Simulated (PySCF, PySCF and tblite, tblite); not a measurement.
**C₅H₅F₃O₂: a path driven as rotation about a bond, and NMR exchange**

How fast is rotation about a bond in C₅H₅F₃O₂ (`CC(=O)/C=C(\O)C(F)(F)F`), and when do the exchanging lines merge?

Computed with tblite 0.8.0 (tight binding) and PySCF 2.14.0 (DFT, with response routines of our own); each step states its level. Atoms count from 0 throughout.

### 1 The molecule as given

15 atoms, charge 0, multiplicity 1; geometry from: force field or distance geometry start.

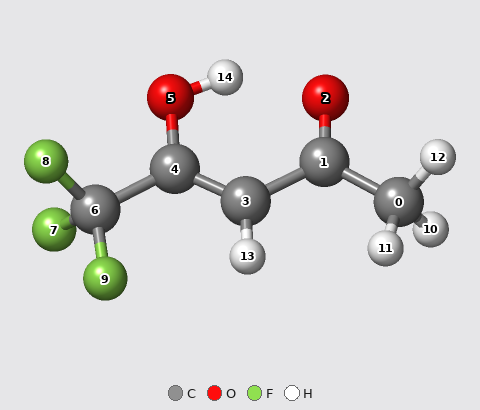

The starting geometry (carbon grey, oxygen red, fluorine green, hydrogen white), atoms numbered.

### 2 GFN2-xTB relaxation, start minimum

Job settings and geometry (Å):

```
{"job": {"xc": "GFN2-xTB", "basis": "xTB", "kind": "relax"}, "charge": 0, "multiplicity": 1}
C     -2.478800    -0.047600    -0.627700
C     -1.152900    -0.630000    -0.288600
O     -0.909400    -1.843100    -0.380000
C     -0.081100     0.298700     0.173400
C      1.151400    -0.140300     0.520000
O      1.511200    -1.483900     0.443300
C      2.235200     0.813300     0.977400
F      3.323700     0.797000     0.168400
F      2.670500     0.510700     2.234200
F      1.795700     2.098700     1.022100
H     -2.613400    -0.047500    -1.714500
H     -2.582500     0.977000    -0.255800
H     -3.279400    -0.642200    -0.150100
H     -0.335000     1.342600     0.237900
H      0.740400    -1.995500     0.128400
```

On the command line:

```bash
> OMP_NUM_THREADS=1 python ens_run.py task.json out
```

The driver reads the study from task.json and runs its stages one after another.

Standard output:

```text
step      E/eV     max force
  0    -967.65882    2.873
  1    -967.80626    1.700
  2    -967.83473    0.653
  3    -967.84997    0.280
  4    -967.86083    0.162
  5    -967.86415    0.166
  6    -967.86846    0.130
  7    -967.87019    0.092
  8    -967.87124    0.074
  9    -967.87199    0.074
 10    -967.87276    0.078
 11    -967.87336    0.064
 12    -967.87383    0.045
 13    -967.87415    0.034
 14    -967.87437    0.041
 15    -967.87457    0.043
 16    -967.87478    0.038
 17    -967.87505    0.050
 18    -967.87538    0.055
 19    -967.87574    0.055
 20    -967.87603    0.043
 21    -967.87623    0.031
 22    -967.87636    0.036
 23    -967.87647    0.036
 24    -967.87658    0.031
 25    -967.87668    0.035
 26    -967.87680    0.035
 27    -967.87693    0.034
 28    -967.87706    0.032
 29    -967.87719    0.028
 30    -967.87729    0.025
 31    -967.87737    0.030
 32    -967.87744    0.028
 33    -967.87751    0.023
 34    -967.87758    0.021
 35    -967.87766    0.028
 36    -967.87779    0.043
 37    -967.87802    0.056
 38    -967.87845    0.068
 39    -967.87922    0.089
 40    -967.88058    0.127
 41    -967.88291    0.146
 42    -967.88595    0.131
 43    -967.88888    0.116
 44    -967.88933    0.180
 45    -967.86882    0.737
 46    -967.89171    0.093
 47    -967.89279    0.082
 48    -967.88001    0.657
 49    -967.89457    0.045
 50    -967.89550    0.030
 51    -967.89451    0.300
 52    -967.89676    0.049
 53    -967.89725    0.065
 54    -967.89769    0.188
 55    -967.89842    0.097
 56    -967.89903    0.071
 57    -967.90094    0.055
 58    -967.90131    0.056
 59    -967.90153    0.038
 60    -967.90173    0.038
 61    -967.90192    0.030
 62    -967.90201    0.023
 63    -967.90206    0.021
 64    -967.90214    0.016
 65    -967.90221    0.019
 66    -967.90226    0.020
 67    -967.90232    0.019
 68    -967.90240    0.017
 69    -967.90245    0.018
 70    -967.90249    0.020
 71    -967.90253    0.029
 72    -967.90259    0.032
 73    -967.90266    0.024
 74    -967.90270    0.015
 75    -967.90272    0.007
 76    -967.90272    0.007
 77    -967.90273    0.008
 78    -967.90274    0.013
 79    -967.90275    0.016
 80    -967.90276    0.013
 81    -967.90278    0.010
 82    -967.90280    0.009
 83    -967.90281    0.008
 84    -967.90283    0.006
 85    -967.90284    0.006
 86    -967.90284    0.006
 87    -967.90285    0.006
 88    -967.90285    0.004
 89    -967.90286    0.004
 90    -967.90286    0.004
 91    -967.90286    0.004
 92    -967.90286    0.004
 93    -967.90287    0.006
 94    -967.90288    0.007
 95    -967.90288    0.007
 96    -967.90289    0.005
 97    -967.90290    0.003
 98    -967.90290    0.003
 99    -967.90290    0.003
100    -967.90290    0.002
```

Gain 0.244 eV; displacement 0.34 Å root mean square.

### 3 Relaxed scan, rotation

Job settings and geometry (Å):

```
{"job": {"xc": "GFN2-xTB", "basis": "xTB", "coordinate": [["t", [3, 4, 5, 14], 0.5], ["t", [6, 4, 5, 14], 0.5]], "kind": "drive"}, "charge": 0, "multiplicity": 1}
C     -2.460446    -0.058231    -0.622537
C     -1.147362    -0.648080    -0.208413
O     -0.951829    -1.856877    -0.164484
C     -0.101279     0.306491     0.142927
C      1.111073    -0.148946     0.524437
O      1.454770    -1.417898     0.613196
C      2.243298     0.800250     0.894162
F      3.268156     0.702035     0.039587
F      2.721762     0.554350     2.116964
F      1.850545     2.081273     0.880607
H     -2.315318     0.580408    -1.491694
H     -2.853903     0.558078     0.183500
H     -3.168149    -0.847388    -0.860634
H     -0.306918     1.360702     0.094257
H      0.651187    -1.958177     0.346539
```

Standard output:

```text
point  coordinate     E/eV
  0    -75.600     -967.86139
  1    -61.100     -967.74709
  2    -46.300     -967.59015
  3    -31.100     -967.43613
  4    -15.700     -967.31515
  5     -0.100     -967.25416
  6     15.300     -967.24984
  7     30.600     -967.28644
  8     45.700     -967.35956
  9     60.500     -967.41014
 10     75.300     -967.43785
 11     90.100     -967.44042
```

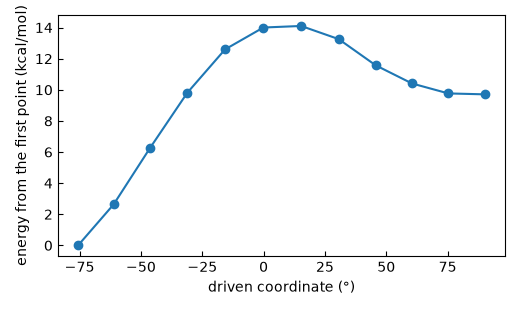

Energy along the scan.

### 4 Nudged elastic band, leg 1

The job, as its differences from that of step 3:

```diff
@@ -1,2 +1,2 @@
-{"job": {"xc": "GFN2-xTB", "basis": "xTB", "coordinate": [["t", [3, 4, 5, 14], 0.5], ["t", [6, 4, 5, 14], 0.5]], "kind": "drive"}, "charge": 0, "multiplicity": 1}
+{"job": {"xc": "GFN2-xTB", "basis": "xTB", "kind": "neb"}, "charge": 0, "multiplicity": 1}
 C     -2.460446    -0.058231    -0.622537
```

Standard output:

```text
image   E - E0 / eV
  0       0.0000
  1       0.1940
  2       0.6580
  3       0.5354
  4       0.4678
  5       0.4556
  6       0.4488
```

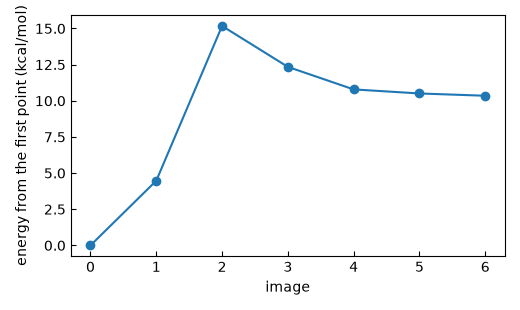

Energy along the band.

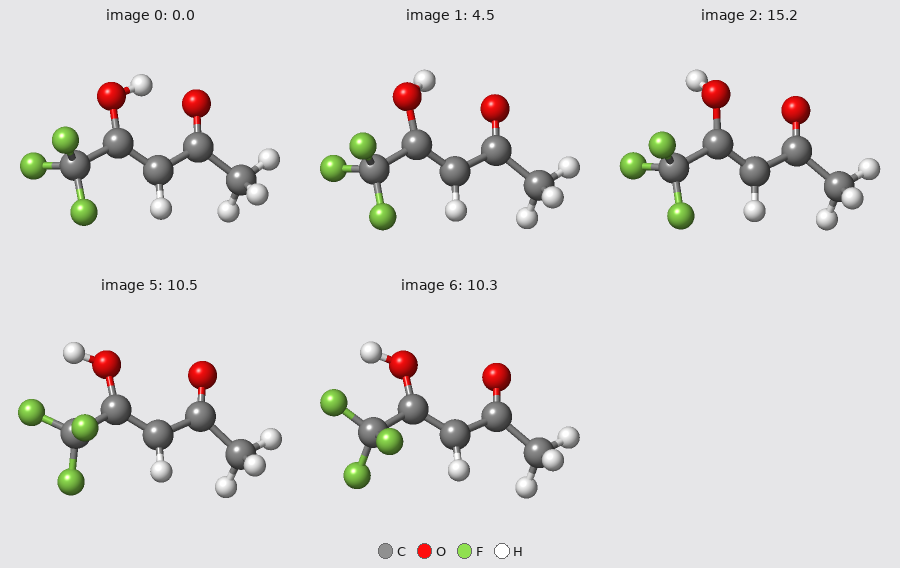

Images along the band, with energies in kcal/mol.

### 5 Saddle search, leg 1

Job settings and geometry (Å):

```
{"job": {"xc": "GFN2-xTB", "basis": "xTB", "kind": "saddle"}, "charge": 0, "multiplicity": 1}
C     -2.537861     0.040278    -0.757003
C     -1.246770    -0.680351    -0.481027
O     -1.105471    -1.870640    -0.603227
C     -0.133672     0.225951    -0.084009
C      1.012531    -0.205250     0.448419
O      1.270006    -1.464690     0.856306
C      2.159038     0.766575     0.730089
F      3.161253     0.571957    -0.152278
F      2.680810     0.595858     1.946071
F      1.805233     2.052689     0.624631
H     -2.400919     0.728966    -1.589343
H     -2.832890     0.621015     0.114443
H     -3.318611    -0.673360    -1.005283
H     -0.271275     1.280959    -0.259543
H      1.758598    -1.989959     0.211752
```

Standard output:

```text
step      E/eV     max force
  0    -967.24486   0.0396
  1    -967.24851   0.1157
  2    -967.24711   0.0342
  3    -967.24895   0.0583
  4    -967.25022   0.0757
  5    -967.25062   0.1854
  6    -967.25098   0.0170
  7    -967.25168   0.0302
  8    -967.25237   0.0350
  9    -967.25304   0.0345
 10    -967.25387   0.0551
 11    -967.25469   0.0515
 12    -967.25540   0.1119
 13    -967.25515   0.0283
 14    -967.25566   0.0377
 15    -967.25619   0.0385
 16    -967.25664   0.0254
 17    -967.25706   0.0613
 18    -967.25688   0.0075
 19    -967.25716   0.0193
 20    -967.25736   0.0271
 21    -967.25754   0.0151
 22    -967.25766   0.0393
 23    -967.25762   0.0054
 24    -967.25770   0.0130
 25    -967.25774   0.0150
 26    -967.25776   0.0040
lowest wavenumbers (cm-1): -513.8 20.8 48.5 94.2 118.0 125.3
```

Point group C1; 1 imaginary mode, 514i cm⁻¹, carried by H14. Steps downhill from it reached both ends.

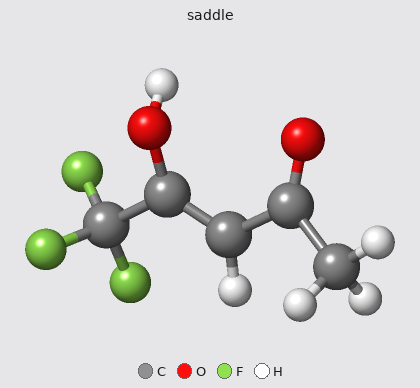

The saddle point.

### 6 Shieldings, start: PBE0/pcSseg-1 in tetrahydrofuran

Job settings and geometry (Å):

```
{"job": {"kind": "nmr", "xc": "PBE0", "basis": "pcSseg-1", "solvent": "tetrahydrofuran", "pop": false}, "charge": 0, "multiplicity": 1}
C     -2.460446    -0.058231    -0.622537
C     -1.147362    -0.648080    -0.208413
O     -0.951829    -1.856877    -0.164484
C     -0.101279     0.306491     0.142927
C      1.111073    -0.148946     0.524437
O      1.454770    -1.417898     0.613196
C      2.243298     0.800250     0.894162
F      3.268156     0.702035     0.039587
F      2.721762     0.554350     2.116964
F      1.850545     2.081273     0.880607
H     -2.315318     0.580408    -1.491694
H     -2.853903     0.558078     0.183500
H     -3.168149    -0.847388    -0.860634
H     -0.306918     1.360702     0.094257
H      0.651187    -1.958177     0.346539
```

Standard output:

```text
coarse grid: 13960 points
cycle   1  E = -642.4488668690  dE =  1.843e+00  |g| = 1.222e+00  |ddm| = 3.585e+00
cycle   2  E = -641.9844063856  dE =  4.645e-01  |g| = 2.043e+00  |ddm| = 2.157e+00
cycle   3  E = -642.7030944422  dE = -7.187e-01  |g| = 2.349e-01  |ddm| = 1.595e+00
cycle   4  E = -642.7126016678  dE = -9.507e-03  |g| = 1.022e-01  |ddm| = 2.418e-01
cycle   5  E = -642.7142696899  dE = -1.668e-03  |g| = 2.626e-02  |ddm| = 7.625e-02
cycle   6  E = -642.7144040260  dE = -1.343e-04  |g| = 5.826e-03  |ddm| = 2.075e-02
cycle   7  E = -642.7144100064  dE = -5.980e-06  |g| = 1.935e-03  |ddm| = 4.513e-03
final grid: 140128 points
cycle   8  E = -642.8101925390  dE = -3.335e-05  |g| = 1.531e-02  |ddm| = 3.467e-02
cycle   9  E = -642.8100960738  dE =  9.647e-05  |g| = 2.752e-02  |ddm| = 3.010e-02
cycle  10  E = -642.8102353077  dE = -1.392e-04  |g| = 1.829e-03  |ddm| = 2.036e-02
cycle  11  E = -642.8102359139  dE = -6.062e-07  |g| = 4.235e-04  |ddm| = 1.383e-03
cycle  12  E = -642.8102359381  dE = -2.418e-08  |g| = 1.749e-04  |ddm| = 3.522e-04
cycle  13  E = -642.8102359439  dE = -5.794e-09  |g| = 4.984e-05  |ddm| = 1.476e-04
cycle  14  E = -642.8102359443  dE = -4.495e-10  |g| = 1.515e-05  |ddm| = 4.542e-05
converged SCF energy = -642.8102359443

GIAO shielding tensors (ppm)
atom      isotropic    diamagn.    paramagn.     s11        s22        s33       span
  0 C      153.527     250.579     -97.052    134.633    134.912    191.037     56.404
  1 C      -25.445     249.111    -274.556    -95.747    -82.691    102.104    197.851
  2 O     -183.172     404.697    -587.868   -585.455   -301.673    337.612    923.067
  3 C       81.706     262.539    -180.833    -16.336    101.320    160.134    176.470
  4 C       17.582     254.108    -236.526    -78.816     32.397     99.166    177.982
  5 O      182.339     393.493    -211.154     37.734    176.649    332.634    294.900
  6 C       58.514     241.623    -183.108     48.918     61.968     64.657     15.739
  7 F      257.774     469.469    -211.695    176.566    254.291    342.465    165.898
  8 F      261.643     467.916    -206.273    181.095    260.423    343.411    162.316
  9 F      267.026     475.181    -208.154    186.263    259.697    355.118    168.855
 10 H       28.921      29.092      -0.171     25.658     28.400     32.706      7.048
 11 H       28.922      28.721       0.200     25.647     28.410     32.708      7.061
 12 H       29.545      27.658       1.887     26.020     27.835     34.781      8.761
 13 H       25.325      35.596     -10.270     21.824     22.782     31.371      9.547
 14 H       17.542      31.780     -14.238      4.754     15.937     31.935     27.181
```

Run time: 36 s. Hardware: 1 thread of Intel Xeon Platinum 8488C, shared host; peak memory 0.89 GiB.

Key values: HOMO -7.78 eV, LUMO -1.93 eV; dipole 3.94 D.

[end of part 1 of 2]
